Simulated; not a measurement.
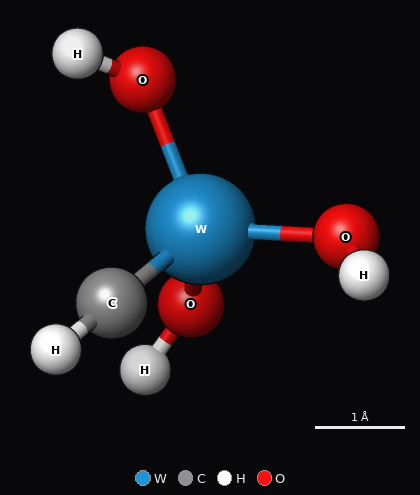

Figure 1. The structure (ball-and-stick view, seen at a tilt). Sticks mark near contacts.

# Single-point calculation, with input and output: CH$_{4}$O$_{3}$W

CH$_{4}$O$_{3}$W (W(CH)(OH)3), set up with UHF/def2-mTZVP.

The geometry was changed on purpose from one at this level: PBE0-D4/def2-SVP.

The input:
```yaml
crystal:
  periodic: [false, false, false]
  atoms:
    - {symbol: W, position_ang: [-0.005682, -0.001522, -0.356017]}
    - {symbol: C, position_ang: [0.020982, 0.005570, 1.319288]}
    - {symbol: H, position_ang: [0.037689, 0.010035, 2.368188]}
    - {symbol: O, position_ang: [1.686141, 0.413989, -0.877214]}
    - {symbol: H, position_ang: [2.388225, 0.586726, -0.302680]}
    - {symbol: O, position_ang: [-1.225003, 1.259884, -0.834290]}
    - {symbol: H, position_ang: [-1.709229, 1.777146, -0.241992]}
    - {symbol: O, position_ang: [-0.501685, -1.684479, -0.833670]}
    - {symbol: H, position_ang: [-0.691427, -2.367349, -0.241613]}
basis:
  gaussian: {orbitals: def2-mTZVP}
magnetization: {spin_polarized: true, initial_magnetization: 0}
hamiltonian: {xc: {name: HF}}
correlation: {active_space: {window: {electrons: 6, orbitals: 2}}}
scf: {omitted_lower_state_checks: [starts]}
output: {forces: true}
```

Machine: 4 threads of Intel Xeon, 63 GiB of memory available, shared host.

Launched with:
```bash
dft run in.yaml --threads 4 --pin off --events-out ev --progress --plain --max-ram 3916MiB
```

The program's output:
```
Error: invalid value for `correlation.active_space`: it starts from restricted Hartree–Fock orbitals; set hamiltonian.xc: hf without magnetization.spin_polarized
```

What the run reported:

```tsv
quantity	value
outcome	refused by the program
```

What went wrong:

The input was spoiled on purpose: the active space doesn't fit the electrons and spin. The program refused the input: “invalid value for `correlation.active_space`: it starts from restricted Hartree–Fock orbitals; set hamiltonian.xc: hf without magnetization.spin_polarized”

Run time: the run behind this (9 atoms in its input) lasted 0.05 s of wall time on 4 threads of Intel Xeon 6975P-C. The machine was shared, so the time is rough. The program was a development build.
